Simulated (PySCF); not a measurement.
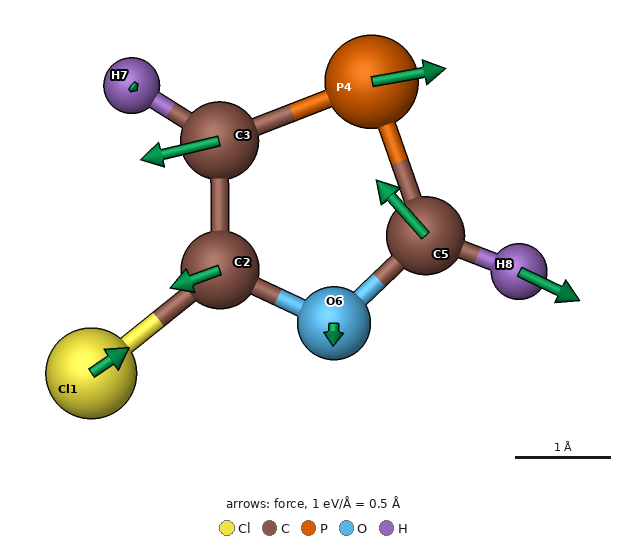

Starting geometry of C$_{3}$H$_{2}$ClOP with the computed forces as green arrows. The picture is a ball-and-stick view, seen at a tilt.

The start comes from GFN2-xTB. Its atoms were then displaced at random by about 0.01 Å.

Computed with PBE0-D3(BJ)/def2-SVP geometry optimisation, gas phase (PySCF 2.14.0, density-fitted response routines). 

What follows when this structure is relaxed?

It isn't relaxed: the largest force vector, on C3, is 1.73 eV/Å. The final displacements follow the starting forces only in part (cosine between the two patterns 0.77). The atom that moves furthest after the best rigid fit is H8 (0.037 Å). By element the largest moves are H 0.037 Å, P 0.034 Å, C 0.033 Å, Cl 0.033 Å, O 0.007 Å. Near-neighbour distances that change, for instance: C3–P4 1.718 → 1.781 Å, Cl1–C2 1.743 → 1.703 Å, C5–H8 1.054 → 1.090 Å, P4–C5 1.722 → 1.708 Å. The energy falls by 2.43 kcal/mol in 6 geometry steps.

Run time: the PBE0-D3(BJ)/def2-SVP geometry optimisation behind this (8 atoms in its input) needed 26 s on one thread of Arm Neoverse V2, with a peak memory of 0.42 GiB. The host was shared, so the time is rough.
